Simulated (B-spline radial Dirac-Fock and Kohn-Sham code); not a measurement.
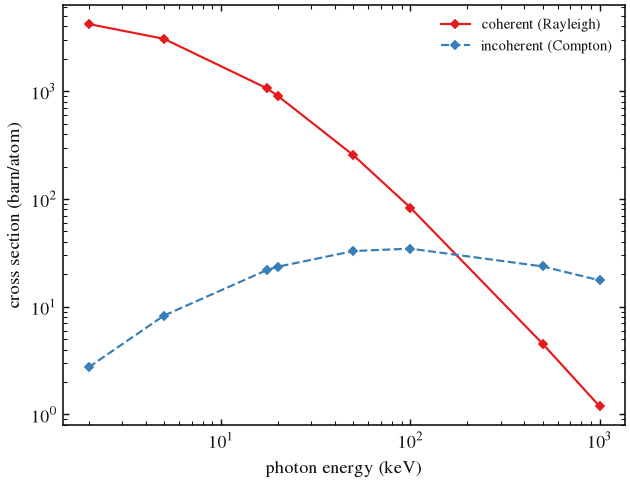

**Figure.** Coherent and incoherent photon scattering cross sections against photon energy, computed at the marked points and joined by straight lines. The figure is for radon in charge state +2 (Rn²⁺) ([Xe] 4f14 5d10 6s2 6p4). Computed with a B-spline radial atomic code: Thomson × f² and Klein–Nishina × S on Dirac–Fock densities, without anomalous dispersion.

Describe what the figure shows.

Coherent scattering falls from 4210 b at 2.00 keV to 1.19 b at 1.00 MeV. Incoherent scattering is largest at 100 keV among the points computed (34.6 b), and it overtakes the coherent part between 100 keV and 500 keV.
